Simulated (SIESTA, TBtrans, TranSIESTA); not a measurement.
# 7 atomic layers of GaAs(001), As-terminated, between Au(100) leads (relaxed at zero bias, lead layers held): electron transport, part 2 of 4

A study of how the conductance of 7 atomic layers of GaAs(001), As-terminated, between Au(100) leads (relaxed at zero bias, lead layers held) changes with the level of theory. The current runs along the third cell vector; the first and last atoms are layers of the leads.

SIESTA 5.4.2, TranSIESTA 5.4.2 and TBtrans 5.4.2; PBE, numerical atomic orbitals (DZP), PseudoDojo norm-conserving files converted to PSML; other levels are named step by step (the session's first sound run).

So far. Step 2 (Relaxation with the leads held): The path lists 7 of the run's 8 geometries; the energy of the last one is missing from the table. From the first geometry to the last the energy changes by -0.353 eV. Step 3 (Bulk run of the lead): SIESTA lists orbital radii in bohr. The longest on the lead's atoms, 6.13 bohr, is 3.24 Å, so two such orbitals overlap up to 6.49 Å; the nearest atoms of layers two apart are 10.63 Å apart.

**4. The junction at zero bias**

This step: PBE, numerical atomic orbitals (DZP), PseudoDojo norm-conserving files converted to PSML; open system by non-equilibrium Green functions (TranSIESTA 5.4.2).

System of this step: 7 atomic layers of GaAs(001), As-terminated, between Au(100) leads as built, then relaxed. The cell holds 33 atoms: 26 Au, 4 As and 3 Ga. Cell: a = 4.170 Å, b = 4.170 Å, c = 36.652 Å, α = 90.0°, β = 90.0°, γ = 90.0°. Regions: left electrode layer, 8 atoms (8 Au); scattering region, 17 atoms (10 Au, 4 As and 3 Ga); right electrode layer, 8 atoms (8 Au). The structure's axis is c.

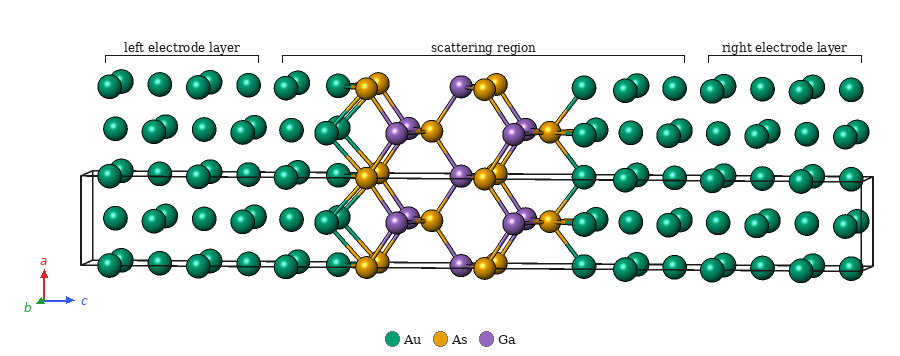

The cell of this step (gold teal, arsenic orange, gallium purple). 2×1×1 cells are drawn. Some periodic images of atoms are drawn too.

Now the junction itself. A periodic cycle gives a start, then the density is found from Green functions with open boundaries, summed on a complex contour that starts below the deepest valence shell.

The input, DEV.fdf:

```
SystemLabel DEV
NumberOfAtoms 33
NumberOfSpecies 3
%block ChemicalSpeciesLabel
  1 79 Au
  2 33 As
  3 31 Ga
%endblock ChemicalSpeciesLabel
LatticeConstant 1.0 Ang
%block LatticeVectors
  4.170000 0.000000 0.000000
  0.000000 4.170000 0.000000
  0.000000 0.000000 36.652226
%endblock LatticeVectors
AtomicCoordinatesFormat Ang
%block AtomicCoordinatesAndAtomicSpecies
  0.000000 0.000000 1.042500 1
  2.085000 2.085000 1.042500 1
  2.085000 0.000000 3.127500 1
  0.000000 2.085000 3.127500 1
  0.000000 0.000000 5.212500 1
  2.085000 2.085000 5.212500 1
  2.085000 0.000000 7.297500 1
  0.000000 2.085000 7.297500 1
  -0.000000 -0.000000 9.332277 1
  2.085000 2.085000 9.313864 1
  2.085000 -0.000000 11.237288 1
  -0.000000 2.085000 11.513153 1
  0.000000 0.000000 13.114879 2
  2.085000 0.000000 14.536814 3
  2.085000 2.085000 15.907311 2
  0.000000 2.085000 17.283593 3
  0.000000 0.000000 18.660816 2
  2.085000 0.000000 20.031206 3
  2.085000 2.085000 21.454201 2
  2.085000 0.000000 23.343605 1
  -0.000000 2.085000 23.053852 1
  0.000000 -0.000000 25.270543 1
  2.085000 2.085000 25.255397 1
  2.085000 0.000000 27.304929 1
  0.000000 2.085000 27.308312 1
  0.000000 0.000000 29.354726 1
  2.085000 2.085000 29.354726 1
  2.085000 0.000000 31.439726 1
  0.000000 2.085000 31.439726 1
  0.000000 0.000000 33.524726 1
  2.085000 2.085000 33.524726 1
  2.085000 0.000000 35.609726 1
  0.000000 2.085000 35.609726 1
%endblock AtomicCoordinatesAndAtomicSpecies
XC.Functional GGA
XC.Authors PBE
PAO.BasisSize DZP
PAO.EnergyShift 0.01 Ry
PAO.SplitNorm 0.15
Mesh.Cutoff 300 Ry
ElectronicTemperature 300 K
Spin non-polarized
MaxSCFIterations 200
SCF.MustConverge true
SCF.DM.Tolerance 0.002
SCF.H.Tolerance 0.03 eV
TS.SCF.DM.Tolerance 0.0001
TS.SCF.H.Tolerance 2.205e-04 Ry
SCF.Mixer.Method Pulay
SCF.Mixer.Weight 0.05
SCF.Mixer.History 10
WriteMullikenPop 1
%block kgrid.MonkhorstPack
  6 0 0 0.0
  0 6 0 0.0
  0 0 2 0.0
%endblock kgrid.MonkhorstPack
%block TS.Elecs
  Left
  Right
%endblock TS.Elecs
%block TS.Elec.Left
  HS ELEC.TSHS
  DM-init bulk
  chemical-potential Left
  semi-inf-direction -A3
  electrode-position 1
  bulk true
  Eta 0.0001 eV
  Out-of-core true
  tbt.Out-of-core false
%endblock TS.Elec.Left
%block TS.Elec.Right
  HS ELEC.TSHS
  DM-init bulk
  chemical-potential Right
  semi-inf-direction +A3
  electrode-position end -1
  bulk true
  Eta 0.0001 eV
  Out-of-core true
  tbt.Out-of-core false
%endblock TS.Elec.Right
%block TS.ChemPots
  Left
  Right
%endblock TS.ChemPots
%block TS.ChemPot.Left
  mu V/2
  contour.eq
    begin
      C-Left
      T-Left
    end
%endblock TS.ChemPot.Left
%block TS.Contour.C-Left
  part circle
  from -130.0 eV + V/2 to -10 kT + V/2
  points 40
  method g-legendre
%endblock TS.Contour.C-Left
%block TS.Contour.T-Left
  part tail
  from prev to inf
  points 10
  method g-fermi
%endblock TS.Contour.T-Left
%block TS.ChemPot.Right
  mu -V/2
  contour.eq
    begin
      C-Right
      T-Right
    end
%endblock TS.ChemPot.Right
%block TS.Contour.C-Right
  part circle
  from -130.0 eV - V/2 to -10 kT - V/2
  points 40
  method g-legendre
%endblock TS.Contour.C-Right
%block TS.Contour.T-Right
  part tail
  from prev to inf
  points 10
  method g-fermi
%endblock TS.Contour.T-Right
TS.Elecs.Neglect.Principal true
TS.Contours.Eq.Pole 2.5 eV
%block TS.Contours.nEq
  neq
%endblock TS.Contours.nEq
%block TS.Contour.nEq.neq
  part line
  from -|V|/2 - 5 kT to |V|/2 + 5 kT
  delta 0.02 eV
  method mid-rule
%endblock TS.Contour.nEq.neq
Diag.ParallelOverK true
SaveElectrostaticPotential true
DM.UseSaveDM true
SolutionMethod transiesta
TS.Voltage 0 eV
TS.SCF.dQ.Converge false
TS.Contours.nEq.Eta 0.005 eV
```

Run with:

```sh
$ OMP_NUM_THREADS=1 mpirun -n 4 siesta DEV.fdf > dzp.scf0.out
```

Output:

```text
[set-up: chosen lines alone; mixer, timer, moment and ruler lines and repeats of a warning are left out throughout]
                           *  WELCOME TO SIESTA  *
reinit: Reading from file DEV.fdf
reinit: System Label: DEV
Semicore shell(s) with  8 electrons included in the valence for Au
Semicore shell(s) with 10 electrons included in the valence for As
Semicore shell(s) with 10 electrons included in the valence for Ga
# WARNING: This information might be incomplete!
siesta: System type = bulk
initatomlists: Number of atoms, orbitals, and projectors:     33   620   776
redata: Spin configuration                          = none
redata: Mesh Cutoff                                 =   300.0000 Ry
redata: Max. number of SCF Iter                     =      200
Total number of electrons:   593.000000
siesta: k-grid: Number of k-points = 46
Electrode: Left has very few k-points in the semi-infinite direction, at least 20 is recommended.
ts: Voltage                                         =    0.0000 Volts
ts: Electronic temperature                          =  300.000000 K
ts: Solution method                                 =    BTD
ts:           >> Electrodes <<
ts: >> Left
ts:   Semi-infinite direction for electrode         = negative wrt. E3
ts:   Chemical shift                                =    0.000000 eV
ts:   Electronic temperature                        =  300.000000 K
ts:   Bulk H, S in electrode region                 =    T
ts: >> Right
ts:   Semi-infinite direction for electrode         = positive wrt. E3
ts:   Chemical shift                                =    0.000000 eV
ts:   Electronic temperature                        =  300.000000 K
ts:   Bulk H, S in electrode region                 =    T
ts:            >> Residual contour <<
ts:    Number of poles                              =   16
ts:          >> Equilibrium contour <<
 Left principal cell is perfect!
 Right principal cell is perfect!
Attempting to read DM, EDM from TSDE file... Failed...
Attempting to read DM from file... Failed...
transiesta: Initialization run using siesta
InitMesh: MESH = 48 x 48 x 384 = 884736
InitMesh: Mesh cutoff (required, used) =   300.000   303.364 Ry
[...]
iscf     Eharris(eV)        E_KS(eV)     FreeEng(eV)     dDmax    Ef(eV) dHmax(eV)
   scf:    1  -118651.040112  -121273.868640  -121273.920093  1.724394 -0.141705403.149375
   scf:    2   -26485.432227   -93814.647853   -93814.689027 15.000229  8.847404**********
   scf:    3  -125214.719264  -122425.361294  -122425.391632 15.080525  0.100615111.583864
   scf:    4  -122552.488470  -122534.496860  -122534.519863  0.329156  0.120513 38.407493
   scf:    5  -122534.043962  -122540.538844  -122540.563608  0.091589  0.074635 33.623953
   scf:    6  -122548.102002  -122546.021034  -122546.045655  0.093624 -0.042598 41.876742
   scf:    7  -122602.375254  -122579.460085  -122579.485041  0.363058 -1.284737 34.736206
   scf:    8  -122602.839018  -122592.817345  -122592.843324  0.153032 -1.727138 19.669834
   scf:    9  -122598.559507  -122597.924603  -122597.952071  0.145752 -1.990127  2.907225
   scf:   10  -122598.740287  -122598.600960  -122598.627302  0.064365 -2.236551  2.824692
   scf:   11  -122598.288620  -122598.605289  -122598.632285  0.031376 -2.232564  4.345502
   scf:   12  -122598.794379  -122598.742516  -122598.769253  0.008880 -2.226359  1.608325
   scf:   13  -122598.739997  -122598.754967  -122598.781813  0.005387 -2.246135  0.833151
   scf:   14  -122598.732885  -122598.753154  -122598.780161  0.013841 -2.245199  0.885305
   scf:   15  -122598.767022  -122598.762091  -122598.789075  0.003864 -2.251767  0.502731
   scf:   16  -122598.765740  -122598.765105  -122598.792053  0.004050 -2.253971  0.284413
   scf:   17  -122598.769801  -122598.767938  -122598.795022  0.008511 -2.260240  0.096429
   scf:   18  -122598.768162  -122598.768152  -122598.795237  0.002169 -2.264596  0.064431
   scf:   19  -122598.768144  -122598.768184  -122598.795276  0.000397 -2.264724  0.048292
   scf:   20  -122598.768263  -122598.768232  -122598.795334  0.000817 -2.266053  0.029286
SCF Convergence by DM+H criterion
max |DM_out - DM_in|         :     0.0008169691
max |H_out - H_in|      (eV) :     0.0292861963
SCF cycle converged after 20 iterations
[...]
*  WELCOME TO TRANSIESTA  *
[...]
transiesta: Initializing bulk DM in electrodes.
[...]
transiesta: Charge distribution, target =    593.00000
Total charge                  [Q]  :    593.01029
Device                        [D]  :    287.86525
Left                          [E1] :   150.85303
Left                 / device [C1] :     1.14305
Right                         [E2] :   150.85303
Right                / device [C2] :     1.14896
Other                         [O]  :      1.14697
Excess charge                [dQ]  :  1.02938E-02
ts-q:         D        E1        C1        E2        C2         dQ
ts-q:   288.297   150.853     1.469   150.853     1.400  0.102E+01
[...]
iscf     Eharris(eV)        E_KS(eV)     FreeEng(eV)     dDmax    Ef(eV) dHmax(eV)
ts-scf:    1  -142155.950954  -142152.368608  -142152.368608  0.207197 -2.266053 10.902853
ts-q:   287.734   150.853     1.077   150.853     1.250 -0.864E-01
[... further lines left out ...]
ts-q:   287.867   150.853     1.246   150.853     1.228  0.194E+00
ts-scf:    5  -142146.803092  -142146.048951  -142146.048951  0.018341 -2.266053  1.559623
ts-q:   287.807   150.853     1.192   150.853     1.189  0.411E-01
ts-scf:    6  -142142.558332  -142144.329246  -142144.329246  0.020828 -2.266053  0.730437
ts-q:   287.838   150.853     1.193   150.853     1.183  0.666E-01
ts-scf:    7  -142144.525759  -142144.432543  -142144.432543  0.011486 -2.266053  0.254907
ts-q:   287.824   150.853     1.150   150.853     1.159 -0.146E-01
ts-scf:    8  -142142.209998  -142143.340759  -142143.340759  0.013088 -2.266053  0.945804
ts-q:   287.859   150.853     1.189   150.853     1.180  0.813E-01
ts-scf:    9  -142145.684270  -142144.528224  -142144.528224  0.017001 -2.266053  0.504376
ts-q:   287.832   150.853     1.156   150.853     1.161  0.313E-02
ts-scf:   10  -142142.788320  -142143.675773  -142143.675773  0.015822 -2.266053  0.661622
ts-q:   287.845   150.853     1.205   150.853     1.188  0.905E-01
ts-scf:   11  -142146.550476  -142145.129174  -142145.129174  0.017325 -2.266053  0.811559
ts-q:   287.843   150.853     1.170   150.853     1.169  0.354E-01
ts-scf:   12  -142143.351724  -142144.256885  -142144.256885  0.014991 -2.266053  0.195778
ts-q:   287.841   150.853     1.168   150.853     1.168  0.295E-01
ts-scf:   13  -142144.185908  -142144.221667  -142144.221667  0.001478 -2.266053  0.255546
ts-q:   287.842   150.853     1.179   150.853     1.173  0.471E-01
ts-scf:   14  -142144.828199  -142144.525355  -142144.525355  0.004091 -2.266053  0.061442
ts-q:   287.842   150.853     1.177   150.853     1.172  0.437E-01
ts-scf:   15  -142144.410694  -142144.468244  -142144.468244  0.000830 -2.266053  0.002836
ts-q:   287.842   150.853     1.177   150.853     1.172  0.438E-01
ts-scf:   16  -142144.469293  -142144.468764  -142144.468764  0.000056 -2.266053  0.001904
SCF Convergence by DM+H criterion
max |DM_out - DM_in|         :     0.0000558253
max |H_out - H_in|      (eV) :     0.0019038869
     Q(TS) - Q(dev)          :     0.0437770480
SCF cycle converged after 16 iterations
[...]
siesta: E_KS(eV) =          -122598.8498
[...]
Max    1.832290    constrained
[...]
Max    1.832290    constrained
[...]
transiesta: Charge distribution, target =    593.00000
Total charge                  [Q]  :    593.04378
Device                        [D]  :    287.84173
Left                          [E1] :   150.85303
Left                 / device [C1] :     1.17676
Right                         [E2] :   150.85303
Right                / device [C2] :     1.17226
Other                         [O]  :      1.14697
Excess charge                [dQ]  :  4.37770E-02
[...]
siesta: Final energy (eV):
siesta:  Band Struct. =  -18865.851172
siesta:       Kinetic =   43475.048842
siesta:       Hartree =   79278.609885
siesta:         Edftu =       0.000000
siesta:       Eso     =       0.000000
siesta:    Ext. field =       0.000000
siesta:         Exch. =  -21420.312148
siesta:         Corr. =   -1294.565314
siesta:     Bulk bias =       0.000000
siesta:   Exch.-corr. =  -22714.877461
siesta:  Ion-electron = -204831.969206
siesta:       Ion-ion =  -17805.661851
siesta:       Ekinion =       0.000000
siesta: D3 dispersion =       0.000000
siesta:         Total = -122598.849791
ts:         E-dN  =       0.000000
ts:     Band Stru =   -8671.814645
ts:       Kinetic =   25008.363116
ts:      Ion-elec = -205910.902453
ts:         Total = -142144.468764
siesta:         Fermi =      -2.266053
[...]
WARNING: BASIS_ENTHALPY and BASIS_HARRIS_ENTHALPY files are deprecated. They will be removed in future releases.
[...]
Job completed
Job completed
```

The job ended after 8.3 min (4 MPI ranks of Arm Neoverse V1, shared host; peak memory 1.4 GiB).

Numbers from this step:

* orbitals: 620
* excess charge of the open region: 0.0438 e

The open region is not held to a fixed charge; it ends 0.044 electron over neutrality, which can shift levels.

**5. Transmission at zero bias**

This step: PBE, numerical atomic orbitals (DZP), PseudoDojo norm-conserving files converted to PSML; open system by non-equilibrium Green functions (TBtrans 5.4.2).

With the Hamiltonian fixed, the transmission follows on an energy grid along the real axis; no further self-consistency is needed.

The input, TBT.fdf:

```
TS.Voltage 0 eV
%block TBT.k
  12 0 0 0.0
  0 12 0 0.0
  0 0 1 0.0
%endblock TBT.k
%block TBT.Contour.line
  from -0.62 eV to 0.62 eV
  delta 0.04 eV
  method mid-rule
%endblock TBT.Contour.line
TBT.T.Bulk true
TBT.DOS.Gf true
TBT.T.Eig 0
TBT.Elecs.Eta 0.0001 eV
%include DEV.fdf
```

Run with:

```sh
$ OMP_NUM_THREADS=1 mpirun -n 4 tbtrans TBT.fdf > dzp.tbt0.out
```

Output:

```text
[set-up: chosen lines alone; mixer, timer, moment and ruler lines and repeats of a warning are left out throughout]
                           *  WELCOME TO TBtrans  *
reinit: Reading from file TBT.fdf
reinit: System Label: DEV
tbt: Number of transport k-points = 74
tbt: Electronic temperature (reference)             =  300.0000 K
tbt: No applied bias
tbt:           >> Electrodes <<
tbt: >> Left
tbt:   Chemical shift                               =    0.000000 eV
tbt:   Electronic temperature                       =  300.000000 K
tbt:   Electrode self-energy imaginary Eta          =  0.1000E-03 eV
tbt: >> Right
tbt:   Chemical shift                               =    0.000000 eV
tbt:   Electronic temperature                       =  300.000000 K
tbt:   Electrode self-energy imaginary Eta          =  0.1000E-03 eV
ts:              >> TBtrans contour <<
 Left principal cell is perfect!
 Right principal cell is perfect!
Region (17): [A]-device
  [ 9 -- 25 ]
  [ 1 -- 8 ]
  [ 9 -- 14 ]
  [ 26 -- 33 ]
  [ 19 -- 25 ]
Region (4): [TRI] device region
tbt: [memory] sum of electrode and sparse: 10.764 MB
tbt: Estimated file size of DEV.TBT.nc: 5.461 MB
[...]
Currents (ensure entire Fermi function window):
Left -> Right, V [V] / I [A]:  0.00000     V /  0.00000     A
Left -> Right, V [V] / P [W]:  0.00000     V /  0.00000     W
```

Elapsed: 3.8 min, on 4 MPI ranks; peak memory 0.22 GiB.

This step gave:

- transmission at the Fermi level: 0.2630
- open channels of the lead: 1.923
- conductance: 0.2684 G₀
- conductance per area: 1.20e14 S/m²

One spin. Table of transmission by energy, zero at the Fermi level:

```csv
energy (eV),transmission
-0.600,0.209
-0.520,0.187
-0.400,0.191
-0.320,0.209
-0.240,0.218
-0.120,0.234
-0.040,0.252
0.000,0.263
0.040,0.301
0.120,0.270
0.240,0.291
0.320,0.293
0.400,0.316
0.440,0.337
0.520,0.325
0.600,0.328
```

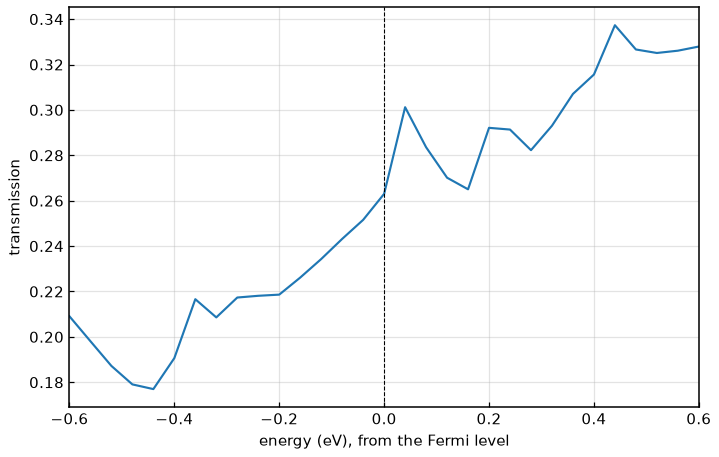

Transmission, plotted against energy.

At the mean Fermi level; k in fractions of b1, b2. Transmission by k, the first 40 of 74 rows:

```csv
k1,k2,weight,t
-0.4167,0,0.01389,0.9489
-0.3333,0,0.01389,0.8514
-0.25,0,0.01389,0.7508
-0.1667,0,0.01389,0.7903
-0.08333,0,0.01389,0.8425
0,0,0.006944,0.9846
0.5,0,0.006944,0.9422
-0.4167,0.08333,0.01389,0.3548
-0.3333,0.08333,0.01389,0.2742
-0.25,0.08333,0.01389,0.2555
-0.1667,0.08333,0.01389,0.1832
-0.08333,0.08333,0.01389,0.8875
0,0.08333,0.01389,0.8542
0.08333,0.08333,0.01389,0.8875
0.1667,0.08333,0.01389,0.1832
0.25,0.08333,0.01389,0.2555
0.3333,0.08333,0.01389,0.2742
0.4167,0.08333,0.01389,0.3548
0.5,0.08333,0.01389,0.397
-0.4167,0.1667,0.01389,0.1779
-0.3333,0.1667,0.01389,0.173
-0.25,0.1667,0.01389,0.07463
-0.1667,0.1667,0.01389,0.02368
-0.08333,0.1667,0.01389,0.2272
0,0.1667,0.01389,0.8536
0.08333,0.1667,0.01389,0.2272
0.1667,0.1667,0.01389,0.02368
0.25,0.1667,0.01389,0.07463
0.3333,0.1667,0.01389,0.173
0.4167,0.1667,0.01389,0.1779
0.5,0.1667,0.01389,0.1122
-0.4167,0.25,0.01389,0.01378
-0.3333,0.25,0.01389,0.01507
-0.25,0.25,0.01389,0.007726
-0.1667,0.25,0.01389,0.08027
-0.08333,0.25,0.01389,0.2231
0,0.25,0.01389,0.69
0.08333,0.25,0.01389,0.2231
0.1667,0.25,0.01389,0.08027
0.25,0.25,0.01389,0.007726
```

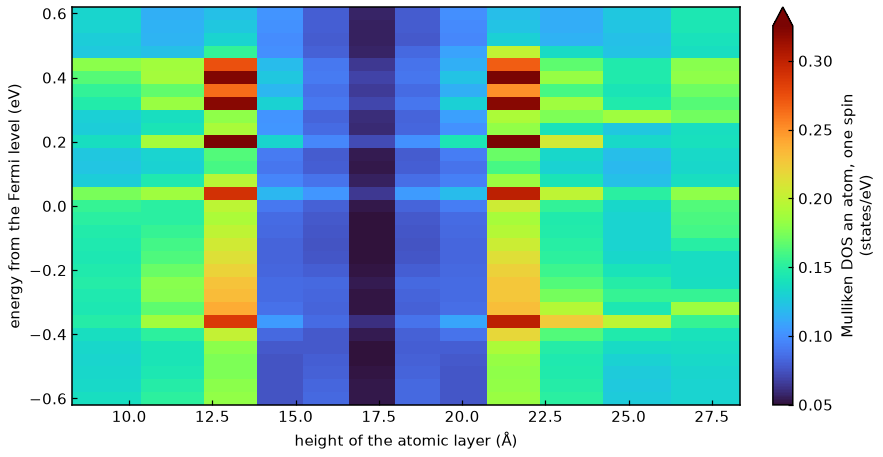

Mulliken DOS an atom, one spin over height of the atomic layer and energy from the Fermi level.

One spin. Table of open channels of the lead by energy, zero at the Fermi level:

```csv
energy (eV),open channels of the lead
-0.600,1.70
-0.520,1.76
-0.400,1.78
-0.320,1.76
-0.240,1.81
-0.120,1.87
-0.040,1.92
0.000,1.92
0.040,1.92
0.120,1.87
0.240,1.92
0.320,1.98
0.400,1.98
0.520,1.92
0.600,1.98
```

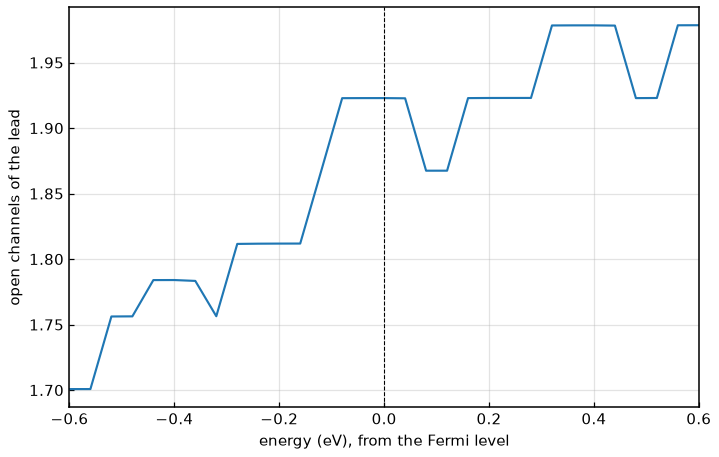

Open channels of the lead against energy.

One spin; device region. The density of states, device by energy, zero at the Fermi level; read off at these points:

```csv
energy (eV),"density of states, device (states/eV)"
-0.600,2.13
-0.520,2.09
-0.440,2.13
-0.400,2.28
-0.360,2.86
-0.320,2.53
-0.240,2.40
-0.160,2.25
-0.120,2.25
-0.040,2.23
0.000,2.31
0.040,2.88
0.120,1.98
0.160,2.01
0.200,2.86
0.240,2.15
0.320,2.80
0.400,2.87
0.440,2.73
0.520,1.91
0.600,1.91
```

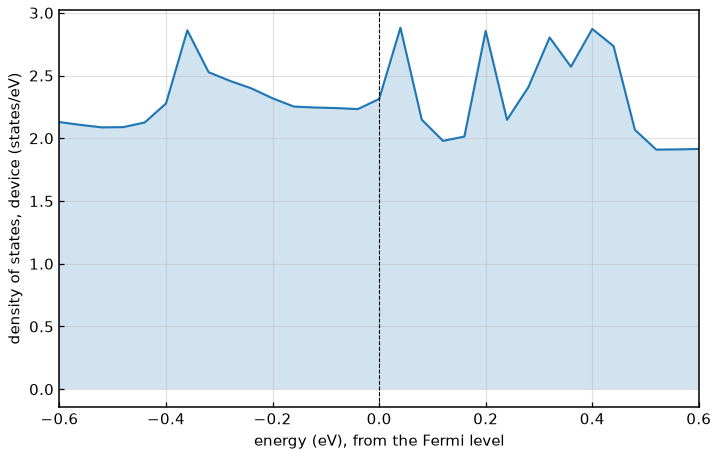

Density of states, device against energy.

The conductance is 0.268 G0. By hand: With G0 = 2e²/h = 77.48 µS, G = 0.268 × 77.48 µS = 20.8 µS, a resistance of 48.1 kΩ a cell. Per area that is a resistance of 0.00836 Ω µm², or 7.19 fΩ m² once the contact resistance of the lead's 1.916 channels (thermal mean) is taken off.

**6. Self-consistent junction, 0 V, case periodic cell**

This step: PBE, numerical atomic orbitals (DZP), PseudoDojo norm-conserving files converted to PSML; periodic run of the junction (SIESTA 5.4.2).

Changed here: periodic cell. A periodic run needs no contour and no self-energies in its cycle; at zero bias it agrees with the open one where the leads screen well.

Changes to DEV.fdf since step 4:

```diff
@@ -60,6 +60,4 @@
 SCF.MustConverge true
-SCF.DM.Tolerance 0.002
-SCF.H.Tolerance 0.03 eV
-TS.SCF.DM.Tolerance 0.0001
-TS.SCF.H.Tolerance 2.205e-04 Ry
+SCF.DM.Tolerance 0.0001
+SCF.H.Tolerance 0.001 eV
 SCF.Mixer.Method Pulay
@@ -157,5 +155,3 @@
 DM.UseSaveDM true
-SolutionMethod transiesta
-TS.Voltage 0 eV
-TS.SCF.dQ.Converge false
-TS.Contours.nEq.Eta 0.005 eV
+SolutionMethod diagon
+TS.HS.Save true
```

Run with:

```sh
$ OMP_NUM_THREADS=1 mpirun -n 4 siesta DEV.fdf > periodic.scf0.out
```

Output:

```text
[...]
initatomlists: Number of atoms, orbitals, and projectors:     33   620   776
siesta: k-grid: Number of k-points = 46
Attempting to read DM from file... Failed...
InitMesh: MESH = 48 x 48 x 384 = 884736
[...]
iscf     Eharris(eV)        E_KS(eV)     FreeEng(eV)     dDmax    Ef(eV) dHmax(eV)
[...]
scf:   27  -122598.768282  -122598.768282  -122598.795424  0.000068 -2.090004  0.002534
   scf:   28  -122598.768280  -122598.768281  -122598.795425  0.000122 -2.090090  0.001064
   scf:   29  -122598.768280  -122598.768281  -122598.795425  0.000024 -2.090121  0.001125
   scf:   30  -122598.768280  -122598.768280  -122598.795425  0.000017 -2.090176  0.000697
[...]
SCF Convergence by DM+H criterion
max |DM_out - DM_in|         :     0.0000171306
max |H_out - H_in|      (eV) :     0.0006968441
SCF cycle converged after 30 iterations
siesta:         Total = -122598.768280
siesta:         Fermi =      -2.090176
Job completed
```

Run time: 6.3 min. Hardware: 4 MPI ranks; peak memory 1.4 GiB.

Counted from each run's Fermi level, the end layer's on-site energies lie 0.021 eV from those of the bulk electrode, a small step on average.

(Part 2 of 4 ends here.)

[Logs are printed without paths, hosts, clocks, repeated set-up lines and the standing remarks that a program may print on its own settings, such as how far it seeks lower states.]

[Hosts, paths, dates, database ids (printed as entryN), source tags and the programs' standing remarks are cut or masked in the printed files.]

[The hand estimate by Mott's formula is printed only where it lies within 25 % of the full integral.]
